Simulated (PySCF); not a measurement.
# AlNH3OF (SMILES [NH2][Al]([OH])[F]) at 6 levels

Wanted: a comparison of 6 runs (HF/STO-3G, HF/3-21G, BP86/6-31G, B3LYP/6-31G*, M06-2X/6-31G*, TPSS/def2-SVPD) of AlNH3OF. 

The results are computed with PySCF 2.14.0.

## 1. Starting point

The species is AlNH3OF (7 atoms), meant as a singlet with charge 0. SMILES: `[NH2][Al]([OH])[F]`. Geometry: relaxed at PBE0-D4/def2-TZVP. This is one conformer, not always the lowest.

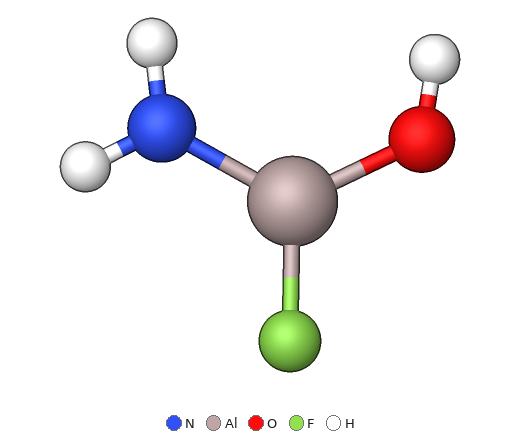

Viewed from a chosen angle; nitrogen blue, aluminium light grey, oxygen red, fluorine green, hydrogen white.

## 2. Energy and forces at HF/STO-3G (run 1)

The input, start.xyz:

```xyz
7

N     -0.569800     0.926800    -0.530800
Al    -0.133300    -0.630000     0.151800
O      1.368400    -1.004200     0.819000
F     -1.265600    -1.822100     0.146500
H     -1.473200     1.130200    -0.925100
H      0.029600     1.732300    -0.586700
H      2.105200    -0.401000     0.879500
```

The input, job.py:

```python
import pyscf.grad
from pyscf import gto, scf

molecule = gto.M(
    atom='start.xyz',
    verbose=3,
    max_memory=1860,
    spin=0,
    basis='sto-3g',
)

hf = scf.RHF(molecule)
hf.conv_tol = 1e-10
hf.kernel()
if not hf.converged:
    hf = hf.newton().run(hf.mo_coeff, hf.mo_occ)

e_tot = hf.e_tot
print('Final energy', e_tot)
grad = hf.Gradients().kernel()
dip = hf.dip_moment()
pop, q = hf.mulliken_pop()
```

On the command line:

```console
$ OMP_NUM_THREADS=1 python job.py
```

The program printed:

```text
converged SCF energy = -466.481442885858
Final energy -466.48144288585775
--------------- RHF gradients ---------------
         x                y                z
0 N    -0.0117732035     0.0381921479    -0.0171276751
1 Al    -0.0002098685    -0.0050555790     0.0016365428
2 O     0.0452956307     0.0316136964     0.0055853966
3 F    -0.0210410434    -0.0206910143    -0.0005931695
4 H     0.0072488255    -0.0040081301     0.0039636174
5 H    -0.0043552668    -0.0090842429     0.0014984955
6 H    -0.0151650740    -0.0309668780     0.0050367923
----------------------------------------------
Dipole moment(X, Y, Z, Debye):  0.63521,  2.01549, -0.45393
 ** Mulliken pop  **
pop of  0 N 1s            1.99506
pop of  0 N 2s            1.52088
pop of  0 N 2px           1.13843
pop of  0 N 2py           1.25783
pop of  0 N 2pz           1.76209
pop of  1 Al 1s           1.99942
pop of  1 Al 2s           1.98064
pop of  1 Al 3s           0.75578
pop of  1 Al 2px          1.94284
pop of  1 Al 2py          1.94211
pop of  1 Al 2pz          1.93655
pop of  1 Al 3px          0.44136
pop of  1 Al 3py          0.44929
pop of  1 Al 3pz          0.35747
pop of  2 O 1s            1.99755
pop of  2 O 2s            1.81036
pop of  2 O 2px           1.27622
pop of  2 O 2py           1.61511
pop of  2 O 2pz           1.85109
pop of  3 F 1s            1.99916
pop of  3 F 2s            1.95546
pop of  3 F 2px           1.75984
pop of  3 F 2py           1.74314
pop of  3 F 2pz           1.92751
pop of  4 H 1s            0.86629
pop of  5 H 1s            0.87090
pop of  6 H 1s            0.84763
 ** Mulliken atomic charges  **
charge of    0N =     -0.67430
charge of    1Al =      1.19455
charge of    2O =     -0.55034
charge of    3F =     -0.38509
charge of    4H =      0.13371
charge of    5H =      0.12910
charge of    6H =      0.15237
```

Run time: 1.6 s. Hardware: 1 thread of Intel Xeon at 2.70GHz, shared host; peak memory 0.12 GiB.

## 3. Energy and forces at HF/3-21G (run 2)

The input, input.xyz:

```xyz
7

N     -0.569800     0.926800    -0.530800
Al    -0.133300    -0.630000     0.151800
O      1.368400    -1.004200     0.819000
F     -1.265600    -1.822100     0.146500
H     -1.473200     1.130200    -0.925100
H      0.029600     1.732300    -0.586700
H      2.105200    -0.401000     0.879500
```

The input, input.py:

```python
from pyscf import gto, scf

molecule = gto.Mole()
molecule.atom = 'input.xyz'
molecule.spin = 0
molecule.max_memory = 1860
molecule.verbose = 4
molecule.charge = 0
molecule.basis = '3-21g'
molecule.build()

mf = scf.RHF(molecule)
mf.conv_tol = 1e-10
mf.kernel()
if not mf.converged:
    mf = mf.newton().run(mf.mo_coeff, mf.mo_occ)

e_final = mf.e_tot
print('E(%s) = %.9f' % ('HF', e_final))
grad = mf.nuc_grad_method().kernel()
dip = mf.dip_moment()
pop, q = mf.mulliken_pop()
```

On the command line:

```console
$ OMP_NUM_THREADS=1 python input.py
```

The program printed:

```text
PySCF version 2.14.0

[... 61 lines left out ...]
converged SCF energy = -470.010313868598
[... 14 lines left out ...]
Dipole moment(X, Y, Z, Debye):  1.32812,  3.89726, -0.84088
[... 54 lines left out ...]
charge of    6H =      0.40114
```

Wall time 2.4 s (1 thread of Intel Xeon at 2.70GHz, shared host); peak memory 0.12 GiB.

Run 3 isn't shown in full; the table further down has it.

## 4. Energy and gradient at B3LYP/6-31G(d) (spherical functions) (run 4)

The input, job.py:

```python
from pyscf import gto, dft

mol = gto.M(
    atom=[
    ('N', (-0.569800, 0.926800, -0.530800)),
    ('Al', (-0.133300, -0.630000, 0.151800)),
    ('O', (1.368400, -1.004200, 0.819000)),
    ('F', (-1.265600, -1.822100, 0.146500)),
    ('H', (-1.473200, 1.130200, -0.925100)),
    ('H', (0.029600, 1.732300, -0.586700)),
    ('H', (2.105200, -0.401000, 0.879500)),
],
    verbose=3,
    basis='6-31g*',
    max_memory=1860,
)

myscf = dft.RKS(mol)
myscf.xc = 'b3lyp'
myscf.grids.level = 5
myscf.conv_tol = 1e-10
myscf.kernel()
if not myscf.converged:
    myscf = myscf.newton().run(myscf.mo_coeff, myscf.mo_occ)

etot = myscf.e_tot
print('E = %.10f Eh' % etot)
grad = myscf.nuc_grad_method().kernel()
myscf.analyze()
```

On the command line:

```console
$ OMP_NUM_THREADS=1 python job.py
```

The program printed:

```text
converged SCF energy = -474.202511438384
[... 17 lines left out ...]
MO #6   energy= -2.69113493458463  occ= 2
[... 11 lines left out ...]
MO #18  energy= -0.330119223413108 occ= 2
[... 11 lines left out ...]
MO #30  energy= 0.344992024034986  occ= 0
[... 11 lines left out ...]
MO #42  energy= 0.974338833733839  occ= 0
[... 11 lines left out ...]
MO #54  energy= 1.82771076975457   occ= 0
[... 11 lines left out ...]
MO #66  energy= 2.70861774551564   occ= 0
[... 8 lines left out ...]
Dipole moment(X, Y, Z, Debye):  1.12462,  3.25823, -0.69747
```

Run time: 28 s. Hardware: 1 thread of Intel Xeon at 2.70GHz, shared host; peak memory 0.66 GiB.

Run 5 isn't shown in full; the table further down has it.

## 5. Energy and forces at TPSS/def2-SVPD (run 6)

The input, geometry.xyz:

```xyz
7

N     -0.569800     0.926800    -0.530800
Al    -0.133300    -0.630000     0.151800
O      1.368400    -1.004200     0.819000
F     -1.265600    -1.822100     0.146500
H     -1.473200     1.130200    -0.925100
H      0.029600     1.732300    -0.586700
H      2.105200    -0.401000     0.879500
```

The input, run.py:

```python
# [NH2][Al]([OH])[F]
from pyscf import gto, dft

mol = gto.Mole()
mol.atom = 'geometry.xyz'
mol.max_memory = 1860
mol.verbose = 4
mol.spin = 0
mol.basis = 'def2-svpd'
mol.build()

calc0 = dft.RKS(mol)
calc0.xc = 'tpss'
calc0.conv_tol = 1e-10
calc0.grids.level = 5
calc0.kernel()
if not calc0.converged:
    calc0 = calc0.newton().run(calc0.mo_coeff, calc0.mo_occ)

e_tot = calc0.e_tot
print(f'total energy: {e_tot:.8f} hartree')
grad = calc0.nuc_grad_method().kernel()
calc0.analyze()
```

On the command line:

```console
$ OMP_NUM_THREADS=1 python run.py
```

The program printed:

```text
PySCF version 2.14.0

[... 111 lines left out ...]
MO #9   energy= -1.04630266865125  occ= 2
[... 20 lines left out ...]
MO #30  energy= 0.109016515114356  occ= 0
[... 20 lines left out ...]
MO #51  energy= 0.386232435334675  occ= 0
[... 20 lines left out ...]
MO #72  energy= 0.876424974850138  occ= 0
[... 20 lines left out ...]
MO #93  energy= 1.87889932782502   occ= 0
[... 20 lines left out ...]
MO #114 energy= 3.85685424821061   occ= 0
[... 124 lines left out ...]
Dipole moment(X, Y, Z, Debye):  1.09350,  3.06002, -0.64138
```

Run time: 72 s. Hardware: 1 thread of Intel Xeon at 2.70GHz, shared host; peak memory 1.2 GiB.

## 6. The series

| run | level | integration grid | energy (Eh) | dipole moment (D) | HOMO energy (eV) | LUMO energy (eV) | wall time |
| --- | --- | --- | --- | --- | --- | --- | --- |
| 1 | HF/STO-3G | – | -466.481443 | 2.16 | -7.89 | 10.95 | 1.6 s |
| 2 | HF/3-21G | – | -470.010314 | 4.20 | -10.92 | 3.41 | 2.4 s |
| 3 | BP86/6-31G | 5 | -474.123488 | 4.20 | -6.10 | -1.17 | 17 s |
| 4 | B3LYP/6-31G* (spherical functions) | 5 | -474.202511 | 3.52 | -7.03 | -0.41 | 28 s |
| 5 | M06-2X/6-31G* (spherical functions) | 5 | -474.077131 | 3.61 | -8.80 | 0.53 | 39 s |
| 6 | TPSS/def2-SVPD | 5 | -474.027339 | 3.31 | -6.44 | -1.35 | 72 s |

## 7. Results

| quantity | value |
| --- | --- |
| run 6: total energy | -474.02734 Eh |
| run 6: dipole moment | 3.31 D |
| run 6: HOMO energy | -6.44 eV |
| run 6: LUMO energy | -1.35 eV |
| run 6: HOMO–LUMO gap | 5.09 eV |
| run 6: largest force on an atom | 1.173 eV/Å |

In words: The dipole moment (its size) runs from 2.16 D (HF/STO-3G) to 4.20 D (HF/3-21G). The HOMO–LUMO gap runs from 4.93 eV (BP86/6-31G) to 18.83 eV (HF/STO-3G). The two ends differ in method and basis. Totals of different functionals can't be ranked against each other. In run 1 the basis is minimal, so the values are rough. All runs together took 2.7 min, the longest 72 s.
